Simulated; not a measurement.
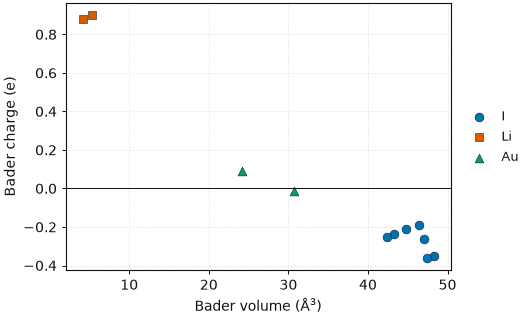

Bader charges of the atoms (positive: electrons lost), against the volumes of their basins.

System: Li2Au2I7 (defect cell), 11 atoms in the cell.

```xyz
11
Lattice="11.3101 -0.1206 5.9895 -0.0161 4.4718 -0.0562 -3.7298 -0.0646 6.0870" Properties=species:S:1:pos:R:3 pbc="T T T"
I     0.1530    4.3165    2.3993
I     3.6998    2.0898    3.3284
I     3.9220    2.2613    8.7263
Au    7.4741   -0.1322   11.9946
Au    3.7479    2.2598    5.9014
I    -1.3225    1.4682    5.7465
I     1.4445    3.8095    6.2615
I     9.2593    2.8858    6.0799
I     5.7966    0.6692    5.7288
Li    9.3974    2.3320    8.8826
Li    5.5257    4.3140    2.9297
```

Method: DFT with PBE, PAW plane waves, spin-polarised, 2×4×3 k mesh, 420 eV cutoff, Methfessel-Paxton smearing of 0.051 eV.

**What are the charges by element?**

The Bader charges are Li +0.89 e, Au from −0.01 to +0.09 e and I from −0.36 to −0.19 e. Summed over the cell, Li gives up most (1.8 e) and I takes most (1.9 e).

**Which atoms take the most room?**

I has the largest basins, 45.7 Å³ on average, and Li the smallest, 4.8 Å³.

The atoms aren't at rest in this cell (largest force 3.0 eV/Å), so the relaxed material can differ. Spin-orbit coupling is left out, which matters for Au.

The run behind this (11 atoms in its input) took 2.4 min (wall time) on 2 threads (processor not recorded). The program was a development build.
